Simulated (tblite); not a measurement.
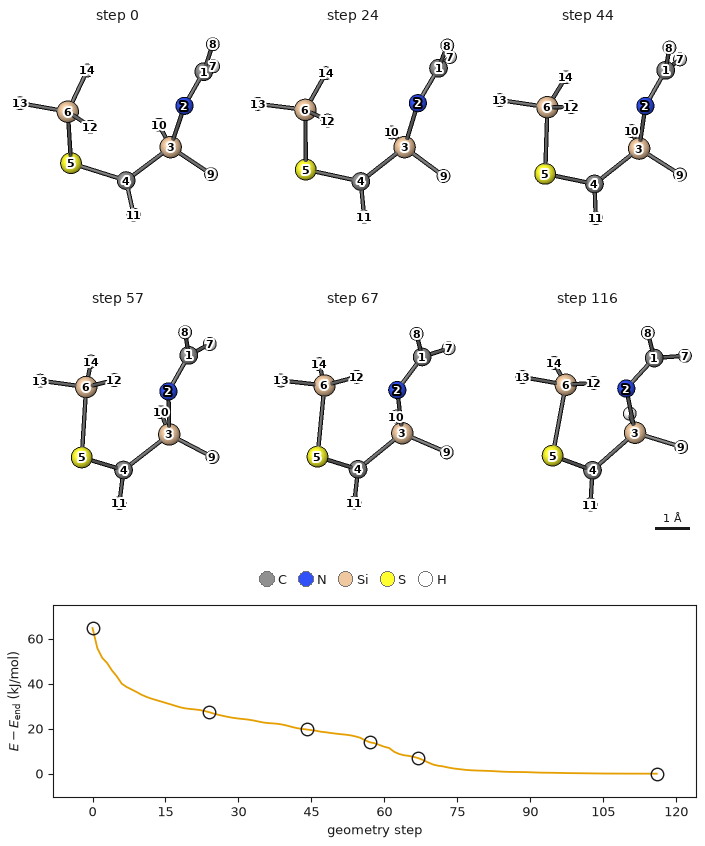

Frames of a relaxation of C2H8NSSi2 (multiplicity 2), marked on the history of the run. The picture is a ball-and-stick view, seen at a tilt.

All numbers below come from GFN2-xTB geometry optimisation, gas phase in tblite. 

Describe the path.

Over 116 geometry steps the energy falls by 64.8 kJ/mol. H12 moves most after the best rigid fit: 1.32 Å. Largest moves by element: H 1.32 Å, S 1.00 Å, Si 0.93 Å, N 0.87 Å, C 0.75 Å. Among the contacts that change: C1–Si6 4.526 → 2.890 Å, N2–Si6 3.667 → 2.062 Å, Si3–Si6 3.931 → 3.298 Å, C4–S5 1.744 → 1.696 Å. Among the angles between lasting bonds that change: H12–Si6–H14 112.2° → 145.7°, S5–Si6–H13 107.9° → 93.7°, N2–Si3–C4 110.0° → 97.5°. Among other motions, torsion angles change about C4–S5 by about 65°, Si3–C4 by about 60°, N2–Si3 by about 40°. Cost: 0.82 s on 1 thread of Arm Neoverse V2 (shared host). From step 0 to 24: S and H atoms move most (0.38 Å), energy −37.4 kJ/mol. From step 24 to 44: H12 moves most (0.49 Å), energy −7.66 kJ/mol. From step 44 to 57: H12 moves most (0.54 Å), energy −5.69 kJ/mol. From step 57 to 67: H atoms move most (0.28 Å), energy −7.08 kJ/mol. From step 67 to 116: H7 moves most (0.26 Å), energy −6.89 kJ/mol.

```csv
step,"E − E(0), kJ/mol"
0,0.00
1,-9.01
2,-13.28
3,-15.55
4,-18.87
5,-21.49
6,-24.72
7,-26.21
8,-27.27
9,-28.38
10,-29.57
16,-33.90
21,-36.17
27,-39.13
32,-40.71
38,-42.57
43,-44.85
49,-46.67
55,-48.76
60,-52.80
66,-57.27
71,-61.21
77,-63.12
83,-63.70
88,-64.02
94,-64.35
99,-64.53
105,-64.68
110,-64.73
116,-64.75
```
